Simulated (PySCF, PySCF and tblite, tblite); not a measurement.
# C₆H₁₀OS: conformers and averaged spectra

Aim: find the conformers of C₆H₁₀OS (`CCC1=CCC[S@]1=O`), weigh them, and average their properties.

Computed with tblite 0.8.0 (tight binding) and PySCF 2.14.0 (DFT, with response routines of our own); each step states its level. Atoms count from 0 throughout.

## Step 1: The molecule as given

18 atoms, charge 0, multiplicity 1; geometry from: MMFF94s geometry.

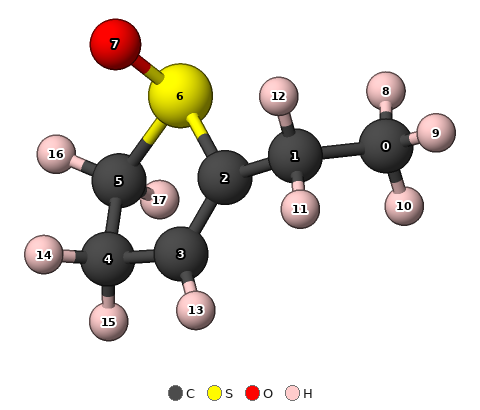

The starting geometry (carbon dark grey, sulfur yellow, oxygen red, hydrogen pink), atoms numbered.

## Step 2: GFN2-xTB relaxation, conformer 1

What the job is given:

```
{"job": {"xc": "GFN2-xTB", "basis": "xTB", "kind": "relax"}, "charge": 0, "multiplicity": 1}
C      2.573400    -0.619100    -0.090000
C      1.687200     0.582100     0.259300
C      0.244400     0.284300     0.088600
C     -0.672100     0.178200     1.058200
C     -2.093100    -0.027800     0.651700
C     -2.078600    -0.463900    -0.814500
S     -0.525600     0.176100    -1.544700
O     -0.764100     1.599300    -1.950300
H      2.457400    -0.896900    -1.141200
H      3.614900    -0.377800     0.087300
H      2.309500    -1.490700     0.521200
H      1.889100     0.858900     1.310800
H      1.970200     1.439700    -0.337900
H     -0.411300     0.267600     2.112400
H     -2.641300     0.925300     0.765400
H     -2.591600    -0.779500     1.274300
H     -2.933700    -0.088800    -1.370500
H     -2.043500    -1.560700    -0.891700
```

Command:

```console
OMP_NUM_THREADS=1 python ens_run.py task.json out
```

One launch serves the whole session.

Output:

```text
step      E/eV     max force
  0    -686.29494    1.774
  1    -686.34777    0.936
  2    -686.35886    0.296
  3    -686.36208    0.169
  4    -686.36440    0.136
  5    -686.36777    0.177
  6    -686.37007    0.158
  7    -686.37157    0.078
  8    -686.37269    0.084
  9    -686.37397    0.107
 10    -686.37517    0.114
 11    -686.37616    0.086
 12    -686.37714    0.085
 13    -686.37842    0.113
 14    -686.37993    0.150
 15    -686.38126    0.126
 16    -686.38218    0.057
 17    -686.38288    0.073
 18    -686.38354    0.086
 19    -686.38411    0.090
 20    -686.38453    0.056
 21    -686.38483    0.045
 22    -686.38509    0.041
 23    -686.38531    0.049
 24    -686.38551    0.037
 25    -686.38551    0.037
 26    -686.38562    0.026
 27    -686.38589    0.029
 28    -686.38596    0.034
 29    -686.38630    0.043
 30    -686.38649    0.036
 31    -686.38669    0.033
 32    -686.38688    0.035
 33    -686.38715    0.056
 34    -686.38744    0.056
 35    -686.38768    0.035
 36    -686.38784    0.028
 37    -686.38799    0.032
 38    -686.38814    0.033
 39    -686.38825    0.023
 40    -686.38833    0.021
 41    -686.38842    0.028
 42    -686.38853    0.039
 43    -686.38864    0.037
 44    -686.38874    0.025
 45    -686.38881    0.025
 46    -686.38889    0.027
 47    -686.38899    0.029
 48    -686.38910    0.023
 49    -686.38921    0.022
 50    -686.38931    0.027
 51    -686.38939    0.029
 52    -686.38944    0.020
 53    -686.38948    0.015
 54    -686.38951    0.016
 55    -686.38956    0.022
 56    -686.38961    0.025
 57    -686.38966    0.018
 58    -686.38970    0.017
 59    -686.38973    0.014
 60    -686.38976    0.018
 61    -686.38980    0.019
 62    -686.38984    0.016
 63    -686.38986    0.012
 64    -686.38989    0.013
 65    -686.38991    0.017
 66    -686.38994    0.018
 67    -686.38997    0.016
 68    -686.39001    0.013
 69    -686.39004    0.014
 70    -686.39009    0.016
 71    -686.39014    0.022
 72    -686.39021    0.025
 73    -686.39029    0.026
 74    -686.39039    0.032
 75    -686.39051    0.032
 76    -686.39064    0.028
 77    -686.39077    0.027
 78    -686.39087    0.020
 79    -686.39095    0.018
 80    -686.39101    0.016
 81    -686.39107    0.017
 82    -686.39112    0.017
 83    -686.39116    0.017
 84    -686.39120    0.016
 85    -686.39123    0.014
 86    -686.39127    0.013
 87    -686.39130    0.010
 88    -686.39132    0.009
 89    -686.39133    0.008
 90    -686.39134    0.007
 91    -686.39135    0.005
 92    -686.39135    0.006
 93    -686.39136    0.007
 94    -686.39138    0.010
 95    -686.39140    0.014
 96    -686.39142    0.013
 97    -686.39144    0.010
 98    -686.39146    0.008
 99    -686.39147    0.008
100    -686.39148    0.007
101    -686.39149    0.006
102    -686.39150    0.006
103    -686.39151    0.008
104    -686.39152    0.008
105    -686.39153    0.008
106    -686.39154    0.005
107    -686.39155    0.006
108    -686.39155    0.006
109    -686.39156    0.006
110    -686.39156    0.006
111    -686.39158    0.008
112    -686.39159    0.008
113    -686.39160    0.007
114    -686.39161    0.006
115    -686.39162    0.005
116    -686.39162    0.006
117    -686.39163    0.005
118    -686.39163    0.003
```

Run time: 0.61 s. Hardware: 1 thread of Arm Neoverse V2, shared host.

Relaxing gained 0.097 eV and moved the atoms by 0.14 Å on average (rms).

GFN2-xTB relaxation, conformer 2:

What the job is given:

```
{"job": {"xc": "GFN2-xTB", "basis": "xTB", "kind": "relax"}, "charge": 0, "multiplicity": 1}
C      2.629300     0.352100     0.196500
C      1.616000    -0.532400    -0.533600
C      0.212800    -0.141400    -0.250500
C     -0.643600     0.415400    -1.148800
C     -2.034300     0.673500    -0.649300
C     -2.241200    -0.170500     0.590000
S     -0.586100    -0.371500     1.340200
O     -0.390900    -1.820600     1.677900
H      3.647900     0.048800    -0.050400
H      2.494500     1.402400    -0.090100
H      2.504800     0.285600     1.282700
H      1.821300    -0.498300    -1.599000
H      1.767500    -1.578100    -0.210900
H     -0.351000     0.641700    -2.161100
H     -2.779000     0.421600    -1.414900
H     -2.144000     1.744000    -0.422200
H     -2.617600    -1.160700     0.340400
H     -2.915200     0.294600     1.309900
```

Output:

```text
step      E/eV     max force
  0    -686.23614    2.633
  1    -686.31501    2.038
  2    -686.34847    0.360
  3    -686.35351    0.301
  4    -686.35817    0.199
  5    -686.36161    0.193
  6    -686.36510    0.195
  7    -686.36712    0.146
  8    -686.36857    0.084
  9    -686.36980    0.099
 10    -686.37100    0.120
 11    -686.37212    0.134
 12    -686.37324    0.123
 13    -686.37445    0.103
 14    -686.37573    0.110
 15    -686.37696    0.109
 16    -686.37806    0.100
 17    -686.37903    0.097
 18    -686.37985    0.079
 19    -686.38057    0.060
 20    -686.38123    0.066
 21    -686.38184    0.059
 22    -686.38235    0.051
 23    -686.38273    0.037
 24    -686.38273    0.037
 25    -686.38289    0.032
 26    -686.38323    0.050
 27    -686.38334    0.049
 28    -686.38357    0.062
 29    -686.38384    0.042
 30    -686.38396    0.031
 31    -686.38413    0.041
 32    -686.38431    0.062
 33    -686.38450    0.051
 34    -686.38467    0.042
 35    -686.38483    0.041
 36    -686.38500    0.049
 37    -686.38517    0.051
 38    -686.38534    0.037
 39    -686.38551    0.045
 40    -686.38568    0.038
 41    -686.38584    0.048
 42    -686.38598    0.034
 43    -686.38608    0.038
 44    -686.38618    0.038
 45    -686.38629    0.029
 46    -686.38638    0.023
 47    -686.38645    0.018
 48    -686.38650    0.017
 49    -686.38654    0.019
 50    -686.38657    0.015
 51    -686.38660    0.011
 52    -686.38662    0.012
 53    -686.38664    0.014
 54    -686.38669    0.022
 55    -686.38674    0.024
 56    -686.38678    0.018
 57    -686.38682    0.017
 58    -686.38685    0.015
 59    -686.38688    0.020
 60    -686.38691    0.015
 61    -686.38693    0.009
 62    -686.38694    0.009
 63    -686.38695    0.011
 64    -686.38696    0.011
 65    -686.38698    0.009
 66    -686.38699    0.008
 67    -686.38700    0.008
 68    -686.38701    0.011
 69    -686.38702    0.011
 70    -686.38704    0.011
 71    -686.38707    0.014
 72    -686.38709    0.013
 73    -686.38712    0.015
 74    -686.38715    0.017
 75    -686.38720    0.019
 76    -686.38725    0.020
 77    -686.38730    0.017
 78    -686.38735    0.015
 79    -686.38739    0.016
 80    -686.38744    0.017
 81    -686.38749    0.018
 82    -686.38755    0.018
 83    -686.38759    0.016
 84    -686.38763    0.016
 85    -686.38766    0.014
 86    -686.38768    0.010
 87    -686.38769    0.006
 88    -686.38770    0.005
 89    -686.38770    0.004
 90    -686.38770    0.005
 91    -686.38771    0.005
 92    -686.38771    0.005
 93    -686.38772    0.006
 94    -686.38773    0.009
 95    -686.38775    0.013
 96    -686.38778    0.015
 97    -686.38781    0.015
 98    -686.38784    0.014
 99    -686.38787    0.012
100    -686.38789    0.009
101    -686.38790    0.011
102    -686.38791    0.007
103    -686.38792    0.006
104    -686.38792    0.007
105    -686.38793    0.006
106    -686.38793    0.003
```

It took 0.57 s on 1 thread of Arm Neoverse V2, shared host.

The energy fell by 0.152 eV, and the atoms moved 0.12 Å (root mean square).

## Step 3: GFN2-xTB relaxation, conformer 3

What the job is given:

```
{"job": {"xc": "GFN2-xTB", "basis": "xTB", "kind": "relax"}, "charge": 0, "multiplicity": 1}
C      2.476000    -0.611300     0.702800
C      1.505500     0.561400     0.897400
C      0.168800     0.298300     0.318000
C     -0.338000     0.896200    -0.793000
C     -1.704800     0.455700    -1.203800
C     -2.361700    -0.213600    -0.015800
S     -1.009100    -0.858000     1.031000
O     -0.609800    -2.195300     0.487500
H      3.458200    -0.363800     1.111400
H      2.110500    -1.512300     1.217200
H      2.586200    -0.842200    -0.361500
H      1.401800     0.760800     1.980300
H      1.947100     1.457600     0.470900
H      0.230900     1.601300    -1.376400
H     -1.620200    -0.230300    -2.051000
H     -2.306300     1.311800    -1.530800
H     -3.031600    -1.019400    -0.297200
H     -2.912400     0.509600     0.588600
```

Output:

```text
step      E/eV     max force
  0    -686.23263    2.547
  1    -686.30426    2.008
  2    -686.33732    0.339
  3    -686.34233    0.237
  4    -686.34686    0.149
  5    -686.34928    0.147
  6    -686.35177    0.117
  7    -686.35323    0.091
  8    -686.35464    0.106
  9    -686.35582    0.092
 10    -686.35686    0.086
 11    -686.35774    0.081
 12    -686.35864    0.076
 13    -686.35965    0.082
 14    -686.36077    0.092
 15    -686.36195    0.082
 16    -686.36307    0.085
 17    -686.36400    0.081
 18    -686.36468    0.072
 19    -686.36521    0.050
 20    -686.36569    0.052
 21    -686.36614    0.045
 22    -686.36656    0.046
 23    -686.36696    0.054
 24    -686.36736    0.051
 25    -686.36774    0.043
 26    -686.36806    0.043
 27    -686.36836    0.046
 28    -686.36866    0.051
 29    -686.36895    0.041
 30    -686.36917    0.031
 31    -686.36917    0.031
 32    -686.36925    0.022
 33    -686.36944    0.030
 34    -686.36950    0.031
 35    -686.36962    0.038
 36    -686.36977    0.036
 37    -686.36987    0.031
 38    -686.36999    0.023
 39    -686.37008    0.023
 40    -686.37016    0.021
 41    -686.37023    0.026
 42    -686.37031    0.028
 43    -686.37039    0.024
 44    -686.37047    0.023
 45    -686.37054    0.019
 46    -686.37061    0.024
 47    -686.37066    0.018
 48    -686.37070    0.017
 49    -686.37074    0.015
 50    -686.37078    0.022
 51    -686.37082    0.021
 52    -686.37085    0.014
 53    -686.37087    0.017
 54    -686.37090    0.014
 55    -686.37092    0.013
 56    -686.37095    0.012
 57    -686.37097    0.013
 58    -686.37100    0.015
 59    -686.37102    0.015
 60    -686.37105    0.013
 61    -686.37107    0.016
 62    -686.37110    0.016
 63    -686.37112    0.013
 64    -686.37114    0.014
 65    -686.37116    0.012
 66    -686.37118    0.015
 67    -686.37120    0.011
 68    -686.37121    0.007
 69    -686.37121    0.006
 70    -686.37122    0.010
 71    -686.37123    0.009
 72    -686.37123    0.005
 73    -686.37123    0.003
```

It took 0.37 s on 1 thread of Arm Neoverse V2, shared host.

The energy fell by 0.139 eV, and the atoms moved 0.09 Å (root mean square).

GFN2-xTB relaxation, conformer 4:

What the job is given:

```
{"job": {"xc": "GFN2-xTB", "basis": "xTB", "kind": "relax"}, "charge": 0, "multiplicity": 1}
C      2.655300     0.031500    -0.193600
C      1.482900    -0.949900    -0.191700
C      0.137700    -0.370000     0.068700
C     -0.209400     0.925800     0.252800
C     -1.665000     1.207200     0.466300
C     -2.435200     0.002500    -0.064800
S     -1.327600    -1.428200     0.157500
O     -1.320200    -2.220600    -1.106800
H      3.593100    -0.496900    -0.375900
H      2.519700     0.782100    -0.977700
H      2.733900     0.550800     0.766100
H      1.469900    -1.481200    -1.143800
H      1.682300    -1.708600     0.597800
H      0.515800     1.726500     0.271900
H     -1.968400     2.121000    -0.078700
H     -1.862100     1.373400     1.537000
H     -2.642900     0.108000    -1.128500
H     -3.368700    -0.167100     0.475400
```

Output:

```text
step      E/eV     max force
  0    -686.24053    2.214
  1    -686.30253    1.709
  2    -686.32936    0.362
  3    -686.33504    0.291
  4    -686.34067    0.218
  5    -686.34450    0.199
  6    -686.34826    0.158
  7    -686.35010    0.109
  8    -686.35142    0.085
  9    -686.35255    0.089
 10    -686.35345    0.080
 11    -686.35398    0.071
 12    -686.35433    0.056
 13    -686.35463    0.053
 14    -686.35490    0.038
 15    -686.35490    0.038
 16    -686.35501    0.031
 17    -686.35517    0.029
 18    -686.35522    0.027
 19    -686.35534    0.045
 20    -686.35545    0.040
 21    -686.35551    0.019
 22    -686.35557    0.020
 23    -686.35564    0.039
 24    -686.35571    0.035
 25    -686.35577    0.016
 26    -686.35581    0.017
 27    -686.35586    0.028
 28    -686.35592    0.034
 29    -686.35599    0.022
 30    -686.35604    0.017
 31    -686.35608    0.017
 32    -686.35610    0.022
 33    -686.35613    0.015
 34    -686.35617    0.017
 35    -686.35621    0.019
 36    -686.35626    0.032
 37    -686.35632    0.034
 38    -686.35639    0.022
 39    -686.35645    0.020
 40    -686.35651    0.018
 41    -686.35656    0.024
 42    -686.35661    0.019
 43    -686.35665    0.017
 44    -686.35669    0.015
 45    -686.35673    0.021
 46    -686.35677    0.021
 47    -686.35681    0.020
 48    -686.35684    0.014
 49    -686.35686    0.012
 50    -686.35688    0.012
 51    -686.35691    0.018
 52    -686.35695    0.021
 53    -686.35698    0.014
 54    -686.35700    0.010
 55    -686.35702    0.012
 56    -686.35705    0.018
 57    -686.35708    0.017
 58    -686.35710    0.014
 59    -686.35713    0.014
 60    -686.35717    0.018
 61    -686.35720    0.024
 62    -686.35725    0.021
 63    -686.35729    0.014
 64    -686.35732    0.012
 65    -686.35735    0.016
 66    -686.35737    0.014
 67    -686.35739    0.012
 68    -686.35741    0.011
 69    -686.35742    0.007
 70    -686.35743    0.007
 71    -686.35744    0.007
 72    -686.35744    0.008
 73    -686.35745    0.006
 74    -686.35745    0.005
 75    -686.35745    0.006
 76    -686.35746    0.007
 77    -686.35746    0.008
 78    -686.35747    0.006
 79    -686.35748    0.008
 80    -686.35748    0.010
 81    -686.35749    0.011
 82    -686.35751    0.011
 83    -686.35753    0.011
 84    -686.35755    0.010
 85    -686.35758    0.010
 86    -686.35761    0.015
 87    -686.35763    0.014
 88    -686.35765    0.009
 89    -686.35766    0.009
 90    -686.35767    0.010
 91    -686.35769    0.011
 92    -686.35770    0.008
 93    -686.35771    0.007
 94    -686.35771    0.005
 95    -686.35772    0.006
 96    -686.35772    0.005
 97    -686.35772    0.004
```

It took 0.49 s on 1 thread of Arm Neoverse V2, shared host.

Relaxing gained 0.117 eV and moved the atoms by 0.08 Å on average (rms).

## Step 4: GFN2-xTB relaxation, conformer 5

What the job is given:

```
{"job": {"xc": "GFN2-xTB", "basis": "xTB", "kind": "relax"}, "charge": 0, "multiplicity": 1}
C      2.661500    -0.272400     0.255800
C      1.606300     0.798800    -0.075600
C      0.187800     0.345500    -0.001400
C     -0.310900    -0.853500     0.300300
C     -1.800400    -0.997400     0.358500
C     -2.385600     0.182000    -0.413800
S     -1.152900     1.531900    -0.328200
O     -1.348800     2.247900     0.984100
H      3.664000     0.152600     0.181400
H      2.524700    -0.653500     1.279500
H      2.589100    -1.112800    -0.443100
H      1.744400     1.628800     0.630500
H      1.808300     1.181300    -1.062500
H      0.319600    -1.704600     0.573400
H     -2.135900    -0.982800     1.397100
H     -2.127700    -1.937300    -0.087600
H     -3.336300     0.521300     0.001100
H     -2.516100    -0.069500    -1.469700
```

Output:

```text
step      E/eV     max force
  0    -686.25953    2.091
  1    -686.32595    0.652
  2    -686.33511    0.263
  3    -686.33890    0.205
  4    -686.34198    0.150
  5    -686.34511    0.163
  6    -686.34835    0.155
  7    -686.35058    0.123
  8    -686.35236    0.098
  9    -686.35355    0.066
 10    -686.35423    0.057
 11    -686.35466    0.055
 12    -686.35511    0.057
 13    -686.35563    0.061
 14    -686.35612    0.040
 15    -686.35643    0.033
 16    -686.35643    0.033
 17    -686.35653    0.027
 18    -686.35667    0.026
 19    -686.35670    0.020
 20    -686.35676    0.022
 21    -686.35680    0.025
 22    -686.35682    0.013
 23    -686.35686    0.018
 24    -686.35689    0.018
 25    -686.35692    0.013
 26    -686.35693    0.012
 27    -686.35695    0.011
 28    -686.35696    0.013
 29    -686.35698    0.013
 30    -686.35699    0.009
 31    -686.35700    0.012
 32    -686.35701    0.013
 33    -686.35702    0.009
 34    -686.35703    0.007
 35    -686.35704    0.007
 36    -686.35704    0.007
 37    -686.35705    0.007
 38    -686.35706    0.008
 39    -686.35706    0.007
 40    -686.35707    0.006
 41    -686.35708    0.007
 42    -686.35709    0.007
 43    -686.35709    0.007
 44    -686.35710    0.005
 45    -686.35710    0.006
 46    -686.35711    0.006
 47    -686.35711    0.005
 48    -686.35712    0.005
 49    -686.35712    0.005
 50    -686.35712    0.006
 51    -686.35713    0.008
 52    -686.35714    0.007
 53    -686.35714    0.005
 54    -686.35715    0.006
 55    -686.35715    0.006
 56    -686.35716    0.007
 57    -686.35716    0.006
 58    -686.35716    0.007
 59    -686.35717    0.007
 60    -686.35718    0.008
 61    -686.35719    0.009
 62    -686.35720    0.006
 63    -686.35721    0.007
 64    -686.35722    0.007
 65    -686.35723    0.009
 66    -686.35725    0.009
 67    -686.35726    0.008
 68    -686.35727    0.005
 69    -686.35727    0.005
 70    -686.35727    0.004
 71    -686.35728    0.003
```

Run time: 0.35 s. Hardware: 1 thread of Arm Neoverse V2, shared host.

Relaxing gained 0.098 eV and moved the atoms by 0.05 Å on average (rms).

GFN2-xTB relaxation, conformer 6:

What the job is given:

```
{"job": {"xc": "GFN2-xTB", "basis": "xTB", "kind": "relax"}, "charge": 0, "multiplicity": 1}
C      2.498400     0.287500     0.407600
C      1.632900    -0.655200    -0.429400
C      0.184900    -0.356700    -0.319800
C     -0.718000    -1.013200     0.414800
C     -2.136800    -0.551900     0.356000
C     -2.112700     0.847000    -0.254900
S     -0.624200     0.920100    -1.316500
O      0.110500     2.196800    -1.008100
H      2.199100     0.268700     1.464100
H      3.539200    -0.002500     0.353100
H      2.406600     1.319100     0.047500
H      1.951200    -0.624800    -1.466600
H      1.820600    -1.684400    -0.069800
H     -0.439800    -1.859300     1.051400
H     -2.603700    -0.520400     1.341300
H     -2.715600    -1.237100    -0.267300
H     -2.001600     1.612300     0.531500
H     -3.000000     1.060300    -0.846600
```

Output:

```text
step      E/eV     max force
  0    -686.24367    2.245
  1    -686.31247    0.807
  2    -686.32386    0.348
  3    -686.32848    0.311
  4    -686.33396    0.216
  5    -686.33740    0.167
  6    -686.33990    0.140
  7    -686.34188    0.118
  8    -686.34360    0.109
  9    -686.34517    0.100
 10    -686.34634    0.088
 11    -686.34717    0.080
 12    -686.34793    0.076
 13    -686.34878    0.087
 14    -686.34968    0.071
 15    -686.35061    0.088
 16    -686.35159    0.093
 17    -686.35259    0.087
 18    -686.35346    0.069
 19    -686.35414    0.055
 20    -686.35480    0.059
 21    -686.35562    0.085
 22    -686.35651    0.089
 23    -686.35718    0.062
 24    -686.35758    0.045
 25    -686.35786    0.043
 26    -686.35814    0.050
 27    -686.35842    0.038
 28    -686.35842    0.038
 29    -686.35854    0.024
 30    -686.35869    0.028
 31    -686.35874    0.024
 32    -686.35886    0.045
 33    -686.35903    0.052
 34    -686.35914    0.031
 35    -686.35928    0.029
 36    -686.35943    0.047
 37    -686.35959    0.053
 38    -686.35973    0.036
 39    -686.35985    0.020
 40    -686.35996    0.030
 41    -686.36006    0.038
 42    -686.36013    0.028
 43    -686.36018    0.018
 44    -686.36021    0.016
 45    -686.36024    0.013
 46    -686.36028    0.015
 47    -686.36032    0.018
 48    -686.36035    0.016
 49    -686.36038    0.017
 50    -686.36040    0.016
 51    -686.36044    0.015
 52    -686.36047    0.017
 53    -686.36051    0.015
 54    -686.36054    0.016
 55    -686.36058    0.017
 56    -686.36062    0.015
 57    -686.36064    0.009
 58    -686.36065    0.008
 59    -686.36065    0.008
 60    -686.36066    0.006
 61    -686.36066    0.005
 62    -686.36067    0.005
 63    -686.36067    0.005
 64    -686.36068    0.006
 65    -686.36068    0.005
 66    -686.36069    0.004
 67    -686.36069    0.004
```

It took 0.34 s on 1 thread of Arm Neoverse V2, shared host.

Gain 0.117 eV; displacement 0.09 Å root mean square.

[end of part 1 of 3]
